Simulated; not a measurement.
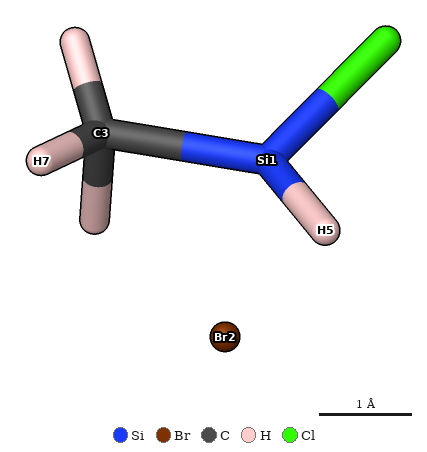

CH4BrClSi, before the constrained relaxation. The picture is a stick view, seen at a tilt.

The reaction that was planned forms Br2–H4 and breaks Si1–Br2, C3–H4 (atoms numbered from 1 in input order).

The calculation used an electronic-structure code, RKS PBE0-D4/def2-SVP.

The input:
```yaml
crystal:
  periodic: [false, false, false]
  atoms:
    - {symbol: Si, position_ang: [-0.849200, 0.150900, 0.375100]}
    - {symbol: Br, position_ang: [-0.669500, -1.350000, -1.858800]}
    - {symbol: C, position_ang: [0.978100, 0.353500, 0.059800]}
    - {symbol: H, position_ang: [0.945000, -0.530900, -1.005600]}
    - {symbol: H, position_ang: [-1.918500, 1.057100, 0.006100]}
    - {symbol: Cl, position_ang: [-1.425100, -1.026900, 1.883700]}
    - {symbol: H, position_ang: [1.294200, 1.321100, -0.309300]}
    - {symbol: H, position_ang: [1.645100, 0.025200, 0.849100]}
basis:
  gaussian: {orbitals: def2-SVP}
hamiltonian: {xc: pbe0, dispersion: d4}
relax: {f_tol: 0.04, max_steps: 150, escape_saddle: false, constraints: [{distance: [1, 3]}, {distance: [0, 1]}, {distance: [2, 3]}]}
```

Launched with:
```bash
dft run in.yaml --threads 4 --pin off --events-out ev --progress --plain --max-ram 9574MiB
```

Where does the constrained relaxation end?

After 5 accepted moves (6 points after the start) the energy has fallen by 3.14 kcal/mol. The largest force component left free by the constraints goes from 1.4 to 0.026 eV/Å. The line search rejected the trial step at point 5 of the run, counted from 0. The largest move after the best rigid fit is that of H4, 0.12 Å. Largest moves by element: H 0.12 Å, Br 0.11 Å, Si 0.08 Å, C 0.03 Å, Cl 0.01 Å. Some distances before and after: Si1–C3 1.865 → 1.822 Å, Si1–Cl6 1.999 → 2.038 Å, Si1–H5 1.449 → 1.480 Å, C3–H7 1.083 → 1.099 Å. Bond angles that change, for instance: Si1–C3–H4 92.1° → 85.1°, C3–Si1–H5 127.7° → 123.8°, H7–C3–H8 109.8° → 113.5°.

Step by step:

```json
{"step": "0", "E − E(0), kcal/mol": "0.00", "largest force component, eV/Å": "1.3787", "note": ""}
{"step": "1", "E − E(0), kcal/mol": "-0.75", "largest force component, eV/Å": "0.8675", "note": ""}
{"step": "2", "E − E(0), kcal/mol": "-2.97", "largest force component, eV/Å": "0.4075", "note": ""}
{"step": "3", "E − E(0), kcal/mol": "-3.09", "largest force component, eV/Å": "0.1939", "note": ""}
{"step": "4", "E − E(0), kcal/mol": "-3.11", "largest force component, eV/Å": "0.0798", "note": ""}
{"step": "5", "E − E(0), kcal/mol": "-3.10", "largest force component, eV/Å": "0.1060", "note": "rejected"}
{"step": "6", "E − E(0), kcal/mol": "-3.14", "largest force component, eV/Å": "0.0262", "note": ""}
```

The structure at the end:

```xyz
8

Si   -0.8047    0.1112    0.3225
Br   -0.6703   -1.4595   -1.8662
C     0.9802    0.3827    0.0787
H     0.8409   -0.4718   -1.0024
H    -1.8431    1.1110   -0.0136
Cl   -1.4172   -1.0331    1.8935
H     1.2626    1.3910   -0.2533
H     1.6518   -0.0315    0.8409
```

After the run, drawn alike:

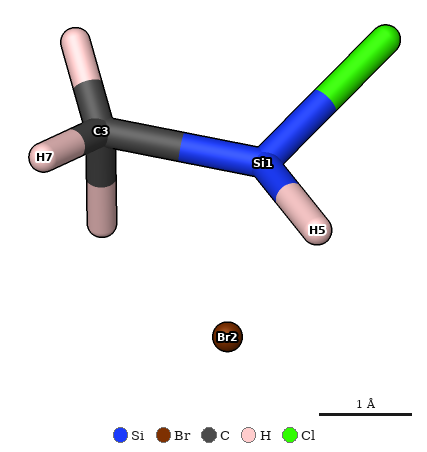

Run time: a run of the PBE0-D4/def2-SVP calculation behind this (8 atoms in its input) needed 10 s of wall time on 4 threads of Intel Xeon Platinum 8488C. The host was shared, so the time is rough. The program was a development build.
